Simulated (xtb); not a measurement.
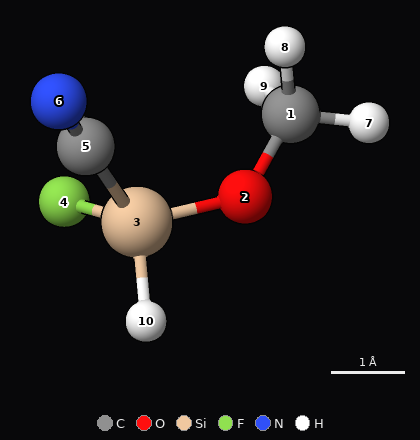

Fig. 1: The input geometry (ball-and-stick view, seen at a tilt; atoms are numbered from 1 in the order of the input). Bond lengths as drawn: C–H 1.11 to 1.17 Å, C–N 1.14 Å, C–O 1.35 Å, C–Si 1.88 Å, F–Si 1.51 Å, H–Si 1.41 Å and O–Si 1.57 Å.

## Geometry relaxation of C$_{2}$H$_{4}$FNOSi (part 1 of 4)

System: C$_{2}$H$_{4}$FNOSi.
Method: GFN1-xTB (xtb 6.7.1).

Log:
```
* xtb version 6.7.1
   ID    Z sym.   atoms
    1    6 C      1, 5
    2    8 O      2
    3   14 Si     3
    4    9 F      4
    5    7 N      6
    6    1 H      7-10

           -------------------------------------------------
          |                Calculation Setup                |
           -------------------------------------------------

          program call               : xtb struc.xyz --ohess normal --gfn 1 -P 1
          coordinate file            : struc.xyz
          omp threads                :                     1

           -------------------------------------------------
          |                 G F N 1 - x T B                 |
           -------------------------------------------------

      * Hamiltonian:
        H0-scaling (s, p, d)           1.850000    2.250000    2.000000
        zeta-weighting                 0.000000
      * Dispersion:
        s8                             2.400000
        a1                             0.630000
        a2                             5.000000
        s9                             0.000000
      * Repulsion:
        kExp                           1.500000
        rExp                           1.000000
      * Coulomb:
        alpha                          2.000000
        third order                    atomic
        anisotropic                    false
      * Halogen bond correction:
        rad-scale                      1.300000
        damping                        0.440000

          ...................................................
          :                      SETUP                      :
          :.................................................:
          :  # basis functions                  38          :
          :  # atomic orbitals                  37          :
          :  # shells                           21          :
          :  # electrons                        34          :
          :  # halogen bonds                     0          :
          :  max. iterations                   250          :
          :  Hamiltonian                  GFN1-xTB          :
          :  restarted?                      false          :
          :  GBSA solvation                  false          :
          :  PC potential                    false          :
          :  electronic temp.          300.0000000     K    :
          :  accuracy                    1.0000000          :
          :  -> integral cutoff          0.2500000E+02      :
          :  -> integral neglect         0.1000000E-07      :
          :  -> SCF convergence          0.1000000E-05 Eh   :
          :  -> wf. convergence          0.2000000E-04 e    :
          :  Broyden damping             0.4000000          :
          :  net charge                          0          :
          :  unpaired electrons                  0          :
          ...................................................

 iter      E             dE          RMSdq      gap      omega  full diag
   1    -21.5722828 -0.215723E+02  0.798E+00    5.19       0.0  T
   2    -21.5939075 -0.216247E-01  0.465E+00    5.25       1.0  T
   3    -21.5874268  0.648075E-02  0.125E+00    5.13       1.0  T
   4    -21.5957896 -0.836279E-02  0.324E-01    5.20       1.0  T
   5    -21.5964840 -0.694418E-03  0.482E-02    5.20       1.0  T
   6    -21.5964931 -0.908826E-05  0.254E-02    5.20       1.2  T
   7    -21.5964963 -0.318193E-05  0.734E-03    5.21       4.3  T
   8    -21.5964964 -0.148773E-06  0.205E-03    5.21      15.4  T
   9    -21.5964964 -0.157700E-07  0.179E-04    5.20     176.3  T
  10    -21.5964964 -0.164544E-09  0.475E-05    5.20     665.9  T

   *** convergence criteria satisfied after 10 iterations ***

         #    Occupation            Energy/Eh            Energy/eV
      -------------------------------------------------------------
         1        2.0000           -0.8595708             -23.3901
       ...           ...                  ...                  ...
        11        2.0000           -0.5458862             -14.8543
        12        2.0000           -0.5046663             -13.7327
        13        2.0000           -0.4966274             -13.5139
        14        2.0000           -0.4900337             -13.3345
        15        2.0000           -0.4866828             -13.2433
        16        2.0000           -0.4824917             -13.1293
        17        2.0000           -0.4511248             -12.2757 (HOMO)
        18                         -0.2598538              -7.0710 (LUMO)
        19                         -0.2450795              -6.6690
        20                         -0.1549639              -4.2168
        21                         -0.1048326              -2.8526
        22                         -0.0896263              -2.4389
       ...                                ...                  ...
        37                          1.5575218              42.3823
      -------------------------------------------------------------
                  HL-Gap            0.1912710 Eh            5.2047 eV
             Fermi-level           -0.3554893 Eh           -9.6734 eV

 SCC (total)                   0 d,  0 h,  0 min,  0.017 sec
 SCC setup                      ...        0 min,  0.000 sec (  0.860%)
 Dispersion                     ...        0 min,  0.000 sec (  0.335%)
 classical contributions        ...        0 min,  0.000 sec (  0.141%)
 integral evaluation            ...        0 min,  0.004 sec ( 23.767%)
 iterations                     ...        0 min,  0.005 sec ( 29.438%)
 molecular gradient             ...        0 min,  0.007 sec ( 43.763%)
 printout                       ...        0 min,  0.000 sec (  1.553%)

         :::::::::::::::::::::::::::::::::::::::::::::::::::::
         ::                     SUMMARY                     ::
         :::::::::::::::::::::::::::::::::::::::::::::::::::::
         :: total energy             -21.375374641185 Eh    ::
         :: gradient norm              0.143065273386 Eh/a0 ::
         :: HOMO-LUMO gap              5.204749740092 eV    ::
         ::.................................................::
         :: SCC energy               -21.596496416114 Eh    ::
         :: -> electrostatic           0.045956768876 Eh    ::
         :: repulsion energy           0.224367622469 Eh    ::
         :: dispersion energy         -0.003245847540 Eh    ::
         :: halogen bond corr.         0.000000000000 Eh    ::
         :: add. restraining           0.000000000000 Eh    ::
         :: total charge               0.000000000000 e     ::
         :::::::::::::::::::::::::::::::::::::::::::::::::::::

      -----------------------------------------------------------
     |                   =====================                   |
     |                        A N C O P T                        |
     |                   =====================                   |
     |               Approximate Normal Coordinate               |
     |                Rational Function Optimizer                |
      -----------------------------------------------------------
      -----------------------------------------------------------
     |                   =====================                   |
     |                        A N C O P T                        |
     |                   =====================                   |
     |               Approximate Normal Coordinate               |
     |                Rational Function Optimizer                |
      -----------------------------------------------------------

          ...................................................
          :                      SETUP                      :
          :.................................................:
          :   optimization level            normal          :
          :   max. optcycles                   200          :
          :   ANC micro-cycles                  20          :
          :   degrees of freedom                24          :
          :.................................................:
          :   RF solver                   davidson          :
          :   write xtbopt.log                true          :
          :   linear?                        false          :
          :   energy convergence         0.5000000E-05 Eh   :
          :   grad. convergence          0.1000000E-02 Eh/α :
          :   maxmium RF displ.          1.0000000          :
          :   Hlow (freq-cutoff)         0.1000000E-01      :
          :   Hmax (freq-cutoff)         5.0000000          :
          :   S6 in model hess.         20.0000000          :
          ...................................................

generating ANC from exact Hessian ...
Using Lindh-Hessian (1995)
 Shifting diagonal of input Hessian by    9.7853644773784783E-003
 Lowest  eigenvalues of input Hessian
    0.000000    0.000000    0.000000    0.000000    0.000000    0.000000
    0.010000    0.016028    0.023457    0.037204    0.044934    0.054820
    0.066969    0.077796    0.093150    0.104860    0.121161    0.156786
 Highest eigenvalues
    0.947039    1.074439    1.308031    1.996270    2.382171    2.574129

........................................................................
.............................. CYCLE    1 ..............................
........................................................................

 iter      E             dE          RMSdq      gap      omega  full diag
   1    -21.5964964 -0.215965E+02  0.656E-06    5.20       0.0  T
   2    -21.5964964 -0.163425E-12  0.239E-06    5.20   13208.4  T
   3    -21.5964964  0.355271E-14  0.152E-06    5.20   20842.6  T
     SCC iter.                  ...        0 min,  0.002 sec
     gradient                   ...        0 min,  0.007 sec
 * total energy  :   -21.3753746 Eh     change       -0.1896794E-10 Eh
   gradient norm :     0.1430656 Eh/α   predicted     0.0000000E+00 (-100.00%)
   displ. norm   :     0.2451429 α      lambda       -0.2158509E-01
   maximum displ.:     0.1206364 α      in ANC's #4, #15, #16, ...

........................................................................
.............................. CYCLE    2 ..............................
........................................................................

 iter      E             dE          RMSdq      gap      omega  full diag
   1    -21.5949749 -0.215950E+02  0.149E-01    5.11       0.0  T
   2    -21.5951504 -0.175514E-03  0.591E-02    5.11       1.0  T
   3    -21.5951628 -0.124099E-04  0.321E-02    5.11       1.0  T
   4    -21.5951669 -0.413393E-05  0.121E-02    5.11       2.6  T
   5    -21.5951670 -0.755157E-07  0.470E-03    5.11       6.7  T
   6    -21.5951671 -0.113942E-06  0.153E-03    5.11      20.7  T
   7    -21.5951671 -0.122326E-07  0.273E-04    5.11     115.9  T
   8    -21.5951671 -0.510649E-09  0.523E-05    5.11     604.7  T
   9    -21.5951671 -0.645173E-11  0.101E-05    5.11    3118.6  T
     SCC iter.                  ...        0 min,  0.004 sec
     gradient                   ...        0 min,  0.007 sec
 * total energy  :   -21.3905468 Eh     change       -0.1517213E-01 Eh
   gradient norm :     0.0670726 Eh/α   predicted    -0.1144112E-01 ( -24.59%)
   displ. norm   :     0.2717034 α      lambda       -0.9519311E-02
   maximum displ.:     0.1616906 α      in ANC's #4, #15, #7, ...

........................................................................
.............................. CYCLE    3 ..............................
........................................................................

 iter      E             dE          RMSdq      gap      omega  full diag
   1    -21.6002367 -0.216002E+02  0.127E-01    5.12       0.0  T
   2    -21.6003985 -0.161867E-03  0.383E-02    5.11       1.0  T
   3    -21.6004052 -0.663394E-05  0.170E-02    5.12       1.9  T
   4    -21.6004069 -0.176432E-05  0.721E-03    5.12       4.4  T
   5    -21.6004071 -0.161904E-06  0.224E-03    5.12      14.1  T
   6    -21.6004071 -0.138255E-08  0.513E-04    5.12      61.7  T
   7    -21.6004071 -0.459870E-09  0.689E-05    5.12     459.1  T
   8    -21.6004071 -0.158913E-10  0.407E-05    5.12     777.6  T
     SCC iter.                  ...        0 min,  0.003 sec
     gradient                   ...        0 min,  0.007 sec
 * total energy  :   -21.3961472 Eh     change       -0.5600471E-02 Eh
   gradient norm :     0.0307691 Eh/α   predicted    -0.5111022E-02 (  -8.74%)
   displ. norm   :     0.1829147 α      lambda       -0.1880100E-02
   maximum displ.:     0.1208443 α      in ANC's #4, #3, #6, ...

........................................................................
.............................. CYCLE    4 ..............................
........................................................................

 iter      E             dE          RMSdq      gap      omega  full diag
   1    -21.5972568 -0.215973E+02  0.441E-02    5.12       0.0  T
   2    -21.5972751 -0.182953E-04  0.192E-02    5.12       1.6  T
   3    -21.5972756 -0.552836E-06  0.954E-03    5.12       3.3  T
   4    -21.5972759 -0.242188E-06  0.445E-03    5.12       7.1  T
   5    -21.5972759 -0.408270E-07  0.120E-03    5.12      26.3  T
   6    -21.5972759 -0.182903E-08  0.400E-04    5.12      79.0  T
   7    -21.5972759 -0.216643E-08  0.651E-05    5.12     485.9  T
   8    -21.5972759 -0.301839E-10  0.875E-06    5.12    3613.7  T
     SCC iter.                  ...        0 min,  0.003 sec
     gradient                   ...        0 min,  0.007 sec
 * total energy  :   -21.3975601 Eh     change       -0.1412883E-02 Eh
   gradient norm :     0.0264776 Eh/α   predicted    -0.9714986E-03 ( -31.24%)
   displ. norm   :     0.3119190 α      lambda       -0.2268421E-02
   maximum displ.:     0.1911278 α      in ANC's #4, #1, #3, ...

........................................................................
.............................. CYCLE    5 ..............................
........................................................................

 iter      E             dE          RMSdq      gap      omega  full diag
   1    -21.5962407 -0.215962E+02  0.567E-02    5.11       0.0  T
   2    -21.5962760 -0.352465E-04  0.200E-02    5.11       1.6  T
   3    -21.5962768 -0.804116E-06  0.961E-03    5.11       3.3  T
   4    -21.5962769 -0.893132E-07  0.460E-03    5.11       6.9  T
   5    -21.5962770 -0.155372E-06  0.127E-03    5.11      24.9  T
   6    -21.5962770 -0.106036E-08  0.483E-04    5.11      65.4  T
   7    -21.5962770 -0.803290E-09  0.159E-04    5.11     198.6  T
   8    -21.5962770 -0.175046E-09  0.290E-05    5.11    1090.9  T
     SCC iter.                  ...        0 min,  0.003 sec
     gradient                   ...        0 min,  0.006 sec
 * total energy  :   -21.3989700 Eh     change       -0.1409842E-02 Eh
   gradient norm :     0.0273064 Eh/α   predicted    -0.1244567E-02 ( -11.72%)
   displ. norm   :     0.2766679 α      lambda       -0.1752637E-02
   maximum displ.:     0.1860304 α      in ANC's #3, #4, #6, ...

........................................................................
.............................. CYCLE    6 ..............................
........................................................................

 iter      E             dE          RMSdq      gap      omega  full diag
   1    -21.5942535 -0.215943E+02  0.494E-02    5.12       0.0  T
   2    -21.5942830 -0.295447E-04  0.230E-02    5.12       1.4  T
   3    -21.5942860 -0.300078E-05  0.120E-02    5.12       2.6  T
   4    -21.5942865 -0.503775E-06  0.485E-03    5.12       6.5  T
   5    -21.5942866 -0.403859E-07  0.138E-03    5.12      22.9  T
   6    -21.5942866 -0.912072E-08  0.603E-04    5.12      52.4  T
   7    -21.5942866 -0.144611E-08  0.116E-04    5.12     273.2  T
   8    -21.5942866 -0.188543E-10  0.201E-05    5.12    1574.0  T
     SCC iter.                  ...        0 min,  0.004 sec
     gradient                   ...        0 min,  0.009 sec
 * total energy  :   -21.4000694 Eh     change       -0.1099463E-02 Eh
   gradient norm :     0.0279219 Eh/α   predicted    -0.9433990E-03 ( -14.19%)
   displ. norm   :     0.2458815 α      lambda       -0.1956784E-02
   maximum displ.:     0.1416688 α      in ANC's #4, #1, #3, ...

........................................................................
.............................. CYCLE    7 ..............................
........................................................................

 iter      E             dE          RMSdq      gap      omega  full diag
   1    -21.5991757 -0.215992E+02  0.490E-02    5.14       0.0  T
   2    -21.5992040 -0.282226E-04  0.220E-02    5.14       1.4  T
   3    -21.5992064 -0.241410E-05  0.116E-02    5.14       2.7  T
   4    -21.5992065 -0.142444E-06  0.465E-03    5.14       6.8  T
   5    -21.5992066 -0.409945E-07  0.438E-04    5.14      72.2  T
   6    -21.5992066 -0.500066E-09  0.137E-04    5.14     230.9  T
   7    -21.5992066 -0.291678E-10  0.720E-05    5.14     439.4  T
     SCC iter.                  ...        0 min,  0.003 sec
     gradient                   ...        0 min,  0.007 sec
 * total energy  :   -21.4016079 Eh     change       -0.1538513E-02 Eh
   gradient norm :     0.0233827 Eh/α   predicted    -0.1037543E-02 ( -32.56%)
   displ. norm   :     0.3079791 α      lambda       -0.2471115E-02
   maximum displ.:     0.1529441 α      in ANC's #4, #3, #1, ...

........................................................................
.............................. CYCLE    8 ..............................
........................................................................
```

Run time: the xtb run behind this (10 atoms in its input) took 0.87 s (wall time) on one thread of Intel Xeon at 2.7 GHz. Command: `xtb struc.xyz --ohess normal --gfn 1 -P 1 | tee xtb.out`. The host was shared, so the time is rough.
